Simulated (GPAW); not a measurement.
# Ethenedithiol between two Al chains: one junction, four ways to compute it

The conductance of ethenedithiol between two Al chains at zero bias, for electrons of each energy, on one geometry (GPAW), by PBE and DZP basis; PBE and SZP basis; PBE and SZ basis; revPBE and DZP basis. SZ, SZP and DZP are atomic-orbital bases of growing size. The atoms stand where they were built, without relaxation. Both spins are treated alike.

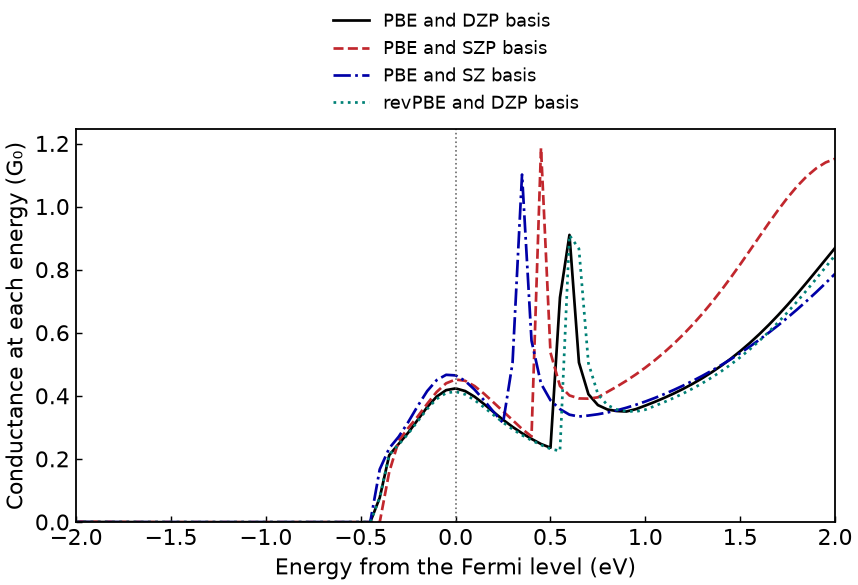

| run | conductance at the Fermi level (G₀ = 2e²/h) |
| --- | --- |
| PBE and DZP basis | 0.424 |
| PBE and SZP basis | 0.452 |
| PBE and SZ basis | 0.465 |
| revPBE and DZP basis | 0.414 |

At the Fermi level the conductances lie within 13 % of each other. The largest difference from the first one anywhere in the window is 0.94 G₀. Peaks and dips narrower than the step between energies can be missed or misdrawn.

Measured cost of this study's runs, whether or not they are used above (GPAW, transmission, Al6HCS, 18 atoms, k-mesh 1×1×3, transverse mesh 1×1), all on 1 thread of Intel Xeon Platinum 8559C (Emerald Rapids), shared host:

| level | basis | wall time |
| --- | --- | --- |
| PBE, LCAO | dzp | 70 s |
| PBE, LCAO | szp(dzp) | 57 s |
| PBE, LCAO | sz(dzp) | 39 s |
| revPBE, LCAO | dzp | 70 s |
